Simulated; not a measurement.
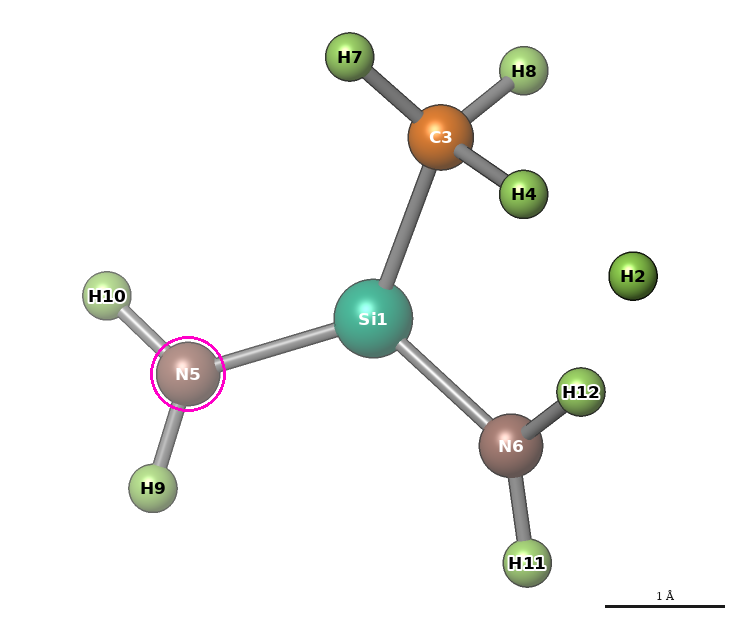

Figure made from data computed with an electronic-structure code.

Orthographic view. Distant atoms are faded towards the background colour. Geometry: start.

Name the neighbours of the circled atom.

The circled atom is N5; it is bonded to Si1, H9, H10.

Of C3 and H4, which is nearer the viewer?

H4; the bond to C3 points away from the viewer, so it looks shorter than its 1.19 Å.

What is the shortest path along bonds from the circled atom to H8?

N5–Si1–C3–H8, 3 bonds; through space the two are 3.87 Å apart.

Which atom is nearest the viewer?

H2, 1.8 Å in front of the mean position.

Timing: the PBE0-D4/def2-SVP run behind this (12 atoms in its input) needed 60 s of wall time on 4 threads of Arm Neoverse V1. The host was shared with other jobs. The program was a development build.
